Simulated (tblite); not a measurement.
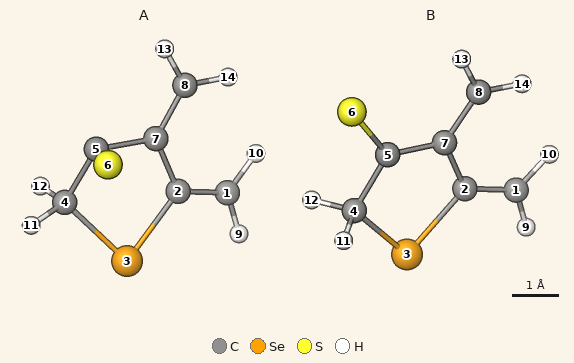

Two geometries of C$_{6}$H$_{6}$SSe (charge −1, multiplicity 2), drawn at one scale. One is the start of a relaxation, the other its converged end. The picture is a ball-and-stick view, seen at a tilt.

These are results of GFN2-xTB geometry optimisation, gas phase (tblite), not measurements. 

Q: Which geometry has the lower energy?

A: Structure B is the relaxed one. After 101 geometry steps the energy has fallen by 0.978 eV. S6 moves most after the best rigid fit: 1.64 Å. Largest moves by element: S 1.64 Å, H 0.74 Å, Se 0.54 Å, C 0.27 Å. Some distances before and after: C5–S6 1.781 → 1.684 Å, C5–C7 1.496 → 1.409 Å, C4–C5 1.528 → 1.494 Å, C7–C8 1.339 → 1.371 Å. Bond angles that change, for instance: S6–C5–C7 110.4° → 126.7°, C4–C5–C7 108.0° → 118.0°, C4–C5–S6 111.2° → 115.3°.

Time and hardware: the GFN2-xTB geometry optimisation behind this (14 atoms in its input) took 0.77 s of wall time on one thread of Arm Neoverse V1, with a peak memory of 0.17 GiB. The host was shared with other jobs.
